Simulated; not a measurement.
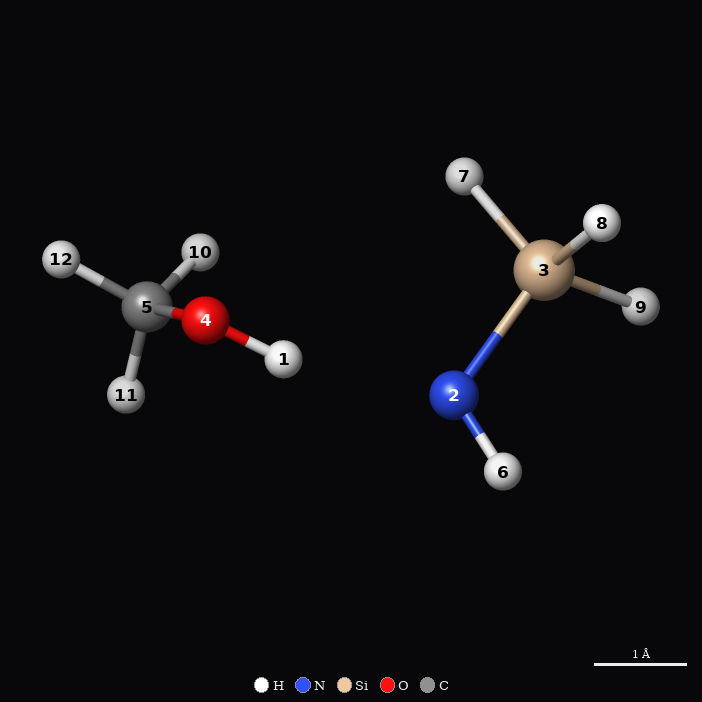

Numbered structure. Charge 0, doublet. The computed structure is the end point of a PBE0-D4/def2-TZVP optimisation.

Which atoms are bonded, and how long are the bonds?

```
  bond  length (Å)
 H1–O4       0.970
N2–Si3       1.757
 N2–H6       1.021
Si3–H7       1.479
Si3–H8       1.489
Si3–H9       1.489
 O4–C5       1.402
C5–H10       1.099
C5–H11       1.099
C5–H12       1.092
```

Cost: the PBE0-D4/def2-TZVP run behind this (12 atoms in its input) took 78 s of wall time on 8 threads of AMD EPYC 9R45. The host was shared with other jobs. The program was a development build.
